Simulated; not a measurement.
Run report: HfN, single-point calculation

The run: single-point calculation of HfN (Fm-3m, 2 atoms in the cell). Method and program: DFT, PBEsol, plane waves, PAW.

The structure was built on a prototype by a generator; it need not be a known phase.

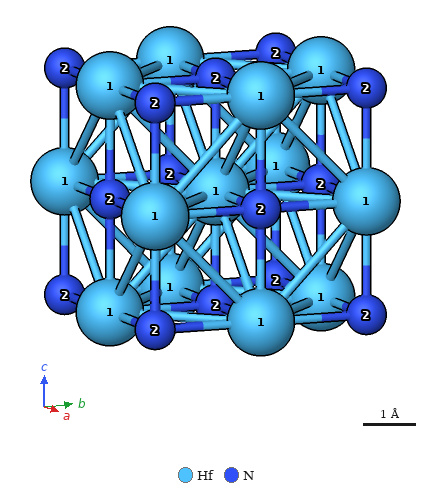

Figure 1. The structure (ball-and-stick view of the cell 4 times as large as that of the calculation, set on its symmetry axes, seen slightly off an axis; atoms are numbered from 1 in the order of the input). Near neighbours in the crystal (not all of them lie inside the picture): Hf has 12 Hf at 3.18 Å and 6 N at 2.25 Å; N has 6 Hf at 2.25 Å.

**What the run reported**

- outcome: refused by the program
- space group (tolerance 0.01 Å): Fm-3m (225)
- hardware: 2 threads of Intel Xeon (Sapphire Rapids), 64 GiB of memory available, shared host

This input holds a deliberate fault: fixed occupations whatever the gap (`scf.occupations`). Fixed occupations are valid only where a gap stays open. The program refused the input: “inconsistent input (scf.occupations.method, magnetization): a σ = 0 step fill (method: fixed, or a smearing width below the step floor) cannot realise an odd electron count (31) without a locked total moment — the per-k integer fill puts the same N_el/2 bands in each spin channel …”

**Input**
```yaml
crystal:
  lattice:
    - [3.1830776066, 0.0, 0.0]
    - [-1.5915388033, 2.7566260695, 0.0]
    - [1.5915388033, 0.9188753565, 2.5989719826]
  atoms:
    - { symbol: Hf, position: [0.0, 0.5, 0.5] }
    - { symbol: "N", position: [0.0, 0.0, 0.0] }
basis:
  ecutwfc: 420
kpoints:
  mp_grid: { grid: [12, 12, 13] }
hamiltonian:
  xc: pbesol
scf:
  occupations: { method: fixed }
  max_iter: 100
output:
  forces: true
  eigenvalues: true
  stress: true
```

Launch command:
```bash
dft run input.yaml --threads 2 --pin off --max-ram 5632MiB --backend cpu --events-out ev --progress --plain --runs-dir out
```

**What the program printed**
```
Error: inconsistent input (scf.occupations.method, magnetization): a σ = 0 step fill (method: fixed, or a smearing width below the step floor) cannot realise an odd electron count (31) without a locked total moment — the per-k integer fill puts the same N_el/2 bands in each spin channel; set magnetization.spin_polarized: true with magnetization.spin_locking.lock_magnetization: hard and an odd magnetization.initial_magnetization (the unpaired electron then fills one channel), or use a smearing method with a finite width, such as fermi_dirac
```

Timing: the run behind this (2 atoms in its input) lasted 0.15 s of wall time on 2 threads of Intel Xeon Platinum 8488C (Sapphire Rapids). The machine was shared, and the program was a development build.
